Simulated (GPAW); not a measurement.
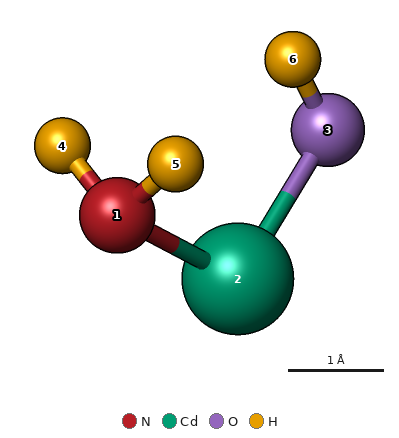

The structure as given in the input (ball-and-stick view, seen at a tilt; atoms are numbered from 1 in the order of the input). Sticks mark near contacts. Bond lengths as drawn: Cd–N 2.05 Å, Cd–O 2.02 Å, H–N 1.02 to 1.05 Å and H–O 0.99 Å.

# Run report: CdNH3O, property calculation

The run: property calculation of CdNH3O. Method and program: revPBE/real-space grid, RKS, dispersion D4, scalar-relativistic datasets (GPAW 26.7.0).

The atoms were displaced at random from an optimised geometry. Figures and captions count atoms from 1; the log counts them from 0 in places.

## Input file (sp.py)
```python
import numpy as np
from ase.calculators.mixing import SumCalculator
from ase.io.zmatrix import parse_zmatrix
from ase.units import Debye
from dftd4.ase import DFTD4
from gpaw import GPAW
from gpaw.analyse.hirshfeld import HirshfeldPartitioning
from gpaw.utilities.adjust_cell import adjust_cell

atoms = parse_zmatrix("""
N
Cd 1 2.054158
O 2 2.021095 1 109.85805
H 1 1.053872 2 103.35376 3 52.47042
H 1 1.015751 4 103.77646 2 107.3226
H 3 0.987889 2 100.34521 1 1.66666
""")
adjust_cell(atoms, 7.0, h=0.18)

dft = GPAW(mode='fd',
           eigensolver='davidson',
           xc='revPBE',
           maxiter=80,
           h=0.18,
           legacy_gpaw=True,
           txt='-')
atoms.calc = SumCalculator([DFTD4(method='revPBE'), dft])

energy = atoms.get_potential_energy()
print(f'Energy                  {energy:.5f} eV')
forces = atoms.get_forces()
print('Forces (eV/Ang)')
for symbol, f in zip(atoms.symbols, forces):
    print(f'{symbol:2} {f[0]:9.4f} {f[1]:9.4f} {f[2]:9.4f}')
dipole = dft.get_dipole_moment(atoms) / Debye
print(f'Dipole = {np.linalg.norm(dipole):.3f} D')
homo, lumo = dft.get_homo_lumo()
print(f'HOMO = {homo:.3f} eV')
print(f'LUMO: {lumo:.3f} eV')
print(f'Gap = {lumo - homo:.3f} eV')
hirshfeld = HirshfeldPartitioning(dft)
charges = hirshfeld.get_charges()
volumes = hirshfeld.get_effective_volume_ratios()
for symbol, q, v in zip(atoms.symbols, charges, volumes):
    print(f'{symbol:2} charge {q:7.3f}  volume ratio {v:6.3f}')
```

Run on 1 thread of Arm Neoverse V1, 24 GiB of memory available, shared host.

Command:
```bash
python sp.py > sp.log
```

## The program's output
```
___ ___ ___ _ _ _
 |   |   |_  | | | |
 | | | | | . | | | |
 |__ |  _|___|_____|  26.7.0
 |___|_|

units:  Angstrom and eV
cores:  1
OpenMP: False

Versions:
  Python: 3.12.14
  ASE:    3.29.0
  Numpy:  2.5.5
  Scipy:  1.18.1
  Libxc:  7.0.0

        _gpaw.cpython-312-aarch64-linux-gnu.so

Input parameters:
  eigensolver: davidson
  h: 0.18
  maxiter: 80
  mode: fd
  xc: revPBE

System changes: positions, numbers, cell, pbc, initial_charges, initial_magmoms

Initialize ...

species:
  N:
    name:    Nitrogen
    Z:       7.0
    valence: 5
    core:    2
    charge:  0.0  # [|e|]
    file:    N.revPBE.gz
    compensation charges:
      type: gauss
      rc: 0.18  # [Å]
      lmax: 2
    cutoffs:
      filter: 1.11  # [Å]
      core: 0.96  # [Å]
    projectors
    | kind |    occ | energy [eV] | rcut [Å] |
    |------|--------|-------------|----------|
    |   2s |  2.000 |     -18.619 |    0.603 |
    |   2p |  3.000 |      -7.035 |    0.529 |
    |    s |        |       8.592 |    0.603 |
    |    p |        |      20.177 |    0.529 |
    |    d |        |       0.000 |    0.577 |

    Using partial waves for N as LCAO basis

  Cd:
    name:    Cadmium
    Z:       48.0
    valence: 12
    core:    36
    charge:  0.0  # [|e|]
    file:    Cd.revPBE.gz
    compensation charges:
      type: gauss
      rc: 0.38  # [Å]
      lmax: 2
    cutoffs:
      filter: 2.12  # [Å]
      core: 2.62  # [Å]
    projectors
    | kind |    occ | energy [eV] | rcut [Å] |
    |------|--------|-------------|----------|
    |   5s |  2.000 |      -5.557 |    1.191 |
    |   5p |  0.000 |      -1.140 |    1.228 |
    |   4d | 10.000 |     -11.696 |    1.164 |
    |    s |        |      21.654 |    1.191 |
    |    p |        |      26.071 |    1.228 |
    |    d |        |      15.516 |    1.164 |

    Using partial waves for Cd as LCAO basis

  O:
    name:    Oxygen
    Z:       8.0
    valence: 6
    core:    2
    charge:  0.0  # [|e|]
    file:    O.revPBE.gz
    compensation charges:
      type: gauss
      rc: 0.21  # [Å]
      lmax: 2
    cutoffs:
      filter: 1.17  # [Å]
      core: 0.83  # [Å]
    projectors
    | kind |    occ | energy [eV] | rcut [Å] |
    |------|--------|-------------|----------|
    |   2s |  2.000 |     -23.998 |    0.688 |
    |   2p |  4.000 |      -8.969 |    0.598 |
    |    s |        |       3.214 |    0.688 |
    |    p |        |      18.243 |    0.598 |
    |    d |        |       0.000 |    0.619 |

    Using partial waves for O as LCAO basis

  H:
    name:    Hydrogen
    Z:       1.0
    valence: 1
    core:    0
    charge:  0.0  # [|e|]
    file:    H.revPBE.gz
    compensation charges:
      type: gauss
      rc: 0.15  # [Å]
      lmax: 2
    cutoffs:
      filter: 0.85  # [Å]
      core: 0.53  # [Å]
    projectors
    | kind |    occ | energy [eV] | rcut [Å] |
    |------|--------|-------------|----------|
    |   1s |  1.000 |      -6.547 |    0.476 |
    |    s |        |      20.664 |    0.476 |
    |    p |        |       0.000 |    0.476 |

    Using partial waves for H as LCAO basis

Reference energy: -155742.896668  # eV

Spin-paired calculation

Convergence criteria:
 Maximum [total energy] change in last 3 cyles: 0.0005 eV / valence electron
 Maximum integral of absolute [dens]ity change: 0.0001 electrons / valence electron
 Maximum integral of absolute [eigenst]ate change: 4e-08 eV^2 / valence electron
 Maximum number of scf [iter]ations: 80
 (Square brackets indicate name in SCF output, whereas a 'c' in
 the SCF output indicates the quantity has converged.)

Symmetries present (total): 1

  ( 1  0  0)
  ( 0  1  0)
  ( 0  0  1)

1 k-point (Gamma)
1 k-point in the irreducible part of the Brillouin zone
       k-points in crystal coordinates                weights
   0:     0.00000000    0.00000000    0.00000000          1/1

Wave functions: Uniform real-space grid
  Kinetic energy operator: 6*3+1=19 point O(h^6) finite-difference Laplacian
  ScaLapack parameters: grid=1x1, blocksize=None
  Wavefunction extrapolation:
    Improved wavefunction reuse through dual PAW basis

Occupation numbers: # Zero width

Eigensolver
   Davidson(niter=2)

Densities:
  Coarse grid: 96*92*88 grid
  Fine grid: 192*184*176 grid
  Total Charge: 0.000000

Density mixing:
  Method: separate
  Backend: msr1
  Linear mixing parameter: 0.05
  old densities: 10
  Width of damping distribution: 1.1
  Damping of long wavelength oscillations: 1  # (no daming)

Hamiltonian:
  XC and Coulomb potentials evaluated on a 192*184*176 grid
  Using the revPBE Exchange-Correlation functional
  Interpolation: tri-quintic (5. degree polynomial)
  Poisson solver: FastPoissonSolver using
    Stencil: 6*3+1=19 point O(h^6) finite-difference Laplacian
    FFT axes: []
    FST axes: [np.int64(2), np.int64(1), np.int64(0)]

XC parameters: revPBE with 2 nearest neighbor stencil

Memory estimate:
  Process memory now: 763.64 MiB
  Calculator: 634.10 MiB
    Density: 274.94 MiB
      Arrays: 151.48 MiB
      Localized functions: 8.69 MiB
      Mixer: 114.76 MiB
    Hamiltonian: 99.70 MiB
      Arrays: 99.07 MiB
      XC: 0.00 MiB
      Poisson: 0.00 MiB
      vbar: 0.63 MiB
    Wavefunctions: 259.46 MiB
      Arrays psit_nG: 114.76 MiB
      Eigensolver: 143.49 MiB
      Projections: 0.01 MiB
      Projectors: 1.21 MiB

Total number of cores used: 1

Number of atoms: 6
Number of atomic orbitals: 20
Number of bands in calculation: 20
Number of valence electrons: 26
Bands to converge: occupied

... initialized

Initializing position-dependent things.

Density initialized from atomic densities
Creating initial wave functions:
  20 bands from LCAO basis set

           .-----------------------------------------.
          /|                                         |
         / |                                         |
        /  |                                         |
       /   |                                         |
      /    |                                         |
     /     |                                         |
    /      |                                         |
   /       |                                         |
  /        |                                         |
 *         |                                         |
 |         |                                         |
 |         |                                         |
 |         |                                         |
 |         |           H     H O                     |
 |         |           N    Cd                       |
 |         |           H                             |
 |         |                                         |
 |         |                                         |
 |         .-----------------------------------------.
 |        /                                         /
 |       /                                         /
 |      /                                         /
 |     /                                         /
 |    /                                         /
 |   /                                         /
 |  /                                         /
 | /                                         /
 |/                                         /
 *-----------------------------------------*

Atomic positions and initial magnetic moments

Positions:
   0 N      7.391350    7.081124    7.919508    ( 0.0000,  0.0000,  0.0000)
   1 Cd     9.445508    7.081124    7.919508    ( 0.0000,  0.0000,  0.0000)
   2 O     10.132055    8.982039    7.919508    ( 0.0000,  0.0000,  0.0000)
   3 H      7.147945    7.705755    7.106344    ( 0.0000,  0.0000,  0.0000)
   4 H      7.161417    7.643302    8.733656    ( 0.0000,  0.0000,  0.0000)
   5 H      9.278663    9.478876    7.947774    ( 0.0000,  0.0000,  0.0000)

Unit cell:
           periodic     x           y           z      points  spacing
  1. axis:    no    17.280000    0.000000    0.000000    96     0.1800
  2. axis:    no     0.000000   16.560000    0.000000    92     0.1800
  3. axis:    no     0.000000    0.000000   15.840000    88     0.1800

  Lengths:  17.280000  16.560000  15.840000
  Angles:   90.000000  90.000000  90.000000

Effective grid spacing dv^(1/3) = 0.1800

iter:   1 00:00:07   -30.843829
iter:   2 00:00:11   -29.220002   +0.05  -0.76
iter:   3 00:00:15   -24.496497   +0.44  -0.80
iter:   4 00:00:18   -24.360470   -0.11  -1.30
iter:   5 00:00:22   -24.310512   -0.35  -1.37
iter:   6 00:00:26   -24.253191   -1.02  -1.80
iter:   7 00:00:30   -24.247235   -1.20  -2.12
iter:   8 00:00:34   -24.246910c  -2.08  -2.41
iter:   9 00:00:37   -24.246781c  -2.30  -2.77
iter:  10 00:00:41   -24.246446c  -2.88  -2.91
iter:  11 00:00:45   -24.246460c  -3.45  -3.48
iter:  12 00:00:49   -24.246464c  -4.02  -3.87
iter:  13 00:00:53   -24.246467c  -4.29  -4.02c
iter:  14 00:00:57   -24.246467c  -4.72  -4.15c
iter:  15 00:01:01   -24.246469c  -4.91  -4.42c
iter:  16 00:01:05   -24.246468c  -5.15  -4.34c
iter:  17 00:01:09   -24.246469c  -5.49  -4.99c
iter:  18 00:01:13   -24.246469c  -5.81  -5.11c
iter:  19 00:01:16   -24.246469c  -6.13  -5.08c
iter:  20 00:01:20   -24.246469c  -6.50  -4.98c
iter:  21 00:01:24   -24.246469c  -6.66  -5.39c
iter:  22 00:01:28   -24.246469c  -7.02  -5.94c
iter:  23 00:01:32   -24.246469c  -7.30  -6.05c
iter:  24 00:01:36   -24.246469c  -7.54c -6.41c

Converged after 24 iterations.

Dipole moment: (0.121741, -0.447454, 0.009684) |e|*Ang

Energy contributions relative to reference atoms: (reference = -155742.896668)

Kinetic:        +41.899338
Potential:      -42.431576
External:        +0.000000
XC:             -24.646123
Entropy (-ST):   +0.000000
Local:           +0.931893
SIC:             +0.000000
--------------------------
Free energy:    -24.246469
Extrapolated:   -24.246469

 Band  Eigenvalues  Occupancy
    0    -22.77191    2.00000
    1    -20.07439    2.00000
    2    -13.07045    2.00000
    3    -13.04692    2.00000
    4    -12.97591    2.00000
    5    -12.89607    2.00000
    6    -12.82418    2.00000
    7    -10.57239    2.00000
    8     -9.61674    2.00000
    9     -8.24302    2.00000
   10     -6.82126    2.00000
   11     -5.93830    2.00000
   12     -5.14734    2.00000
   13     -3.78038    0.00000
   14     -1.01544    0.00000
   15     -0.69116    0.00000
   16     -0.03544    0.00000
   17      0.43669    0.00000
   18      0.52034    0.00000
   19      0.81642    0.00000

Fermi level: -4.46386

Gap: 1.367 eV
Transition (v -> c):
  (s=0, k=0, n=12, [0.00, 0.00, 0.00]) -> (s=0, k=0, n=13, [0.00, 0.00, 0.00])
No difference between direct/indirect transitions
Energy                  -24.50631 eV

Forces in eV/Ang:
  0 N    -1.54863   -0.51390   -1.12576
  1 Cd    0.15386    0.02315   -0.01441
  2 O     0.71913    1.14508    0.01045
  3 H     0.29286   -0.59891    0.70409
  4 H    -0.09581    0.24210    0.44017
  5 H     0.51994   -0.34682   -0.01448

Forces (eV/Ang)
N    -1.5040   -0.5044   -1.1252
Cd    0.1351    0.0377   -0.0146
O     0.6976    1.1113    0.0101
H     0.3004   -0.5910    0.7031
H    -0.0889    0.2496    0.4410
H     0.5012   -0.3526   -0.0143
Dipole = 2.228 D
HOMO = -5.147 eV
LUMO: -3.780 eV
Gap = 1.367 eV
N  charge  -0.365  volume ratio  0.968
Cd charge   0.577  volume ratio  0.807
O  charge  -0.417  volume ratio  1.068
H  charge   0.065  volume ratio  0.733
H  charge   0.061  volume ratio  0.734
H  charge   0.081  volume ratio  0.825
```

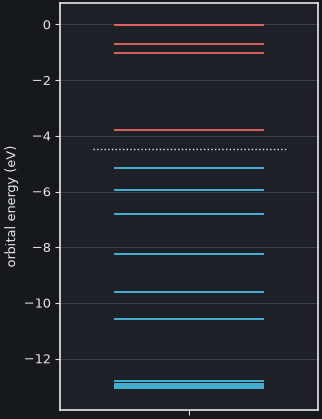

Orbital energies near the frontier; the dotted line parts filled from empty levels, and levels within 0.02 eV of each other stand side by side. Highest filled −5.15 eV, lowest empty −3.78 eV, 1.37 eV apart.

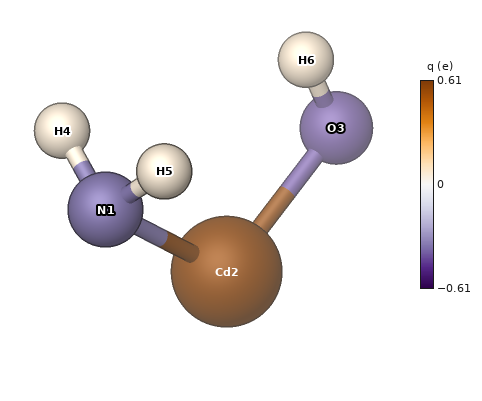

Hirshfeld charges, as the colour of each atom (ball-and-stick view, seen at a tilt; atoms are numbered from 1 in the order of the input). By element: N −0.36, Cd +0.58, O −0.42 and H +0.06 to +0.08 e.

## Summary

```json
{"quantity": "outcome", "value": "converged"}
{"quantity": "energy relative to the program's reference atoms", "value": "−24.5063 eV"}
{"quantity": "dispersion energy", "value": "−0.009549 hartree"}
{"quantity": "largest force", "value": "1.945 eV/Å"}
{"quantity": "HOMO", "value": "−5.15 eV"}
{"quantity": "LUMO", "value": "−3.78 eV"}
{"quantity": "dipole moment", "value": "2.23 D"}
{"quantity": "wall time", "value": "1.8 min"}
{"quantity": "peak memory", "value": "1.8 GiB"}
```

## Notes

Settings chosen away from the usual ones: vacuum set to 7.0 (from 5.0); solver set to davidson.
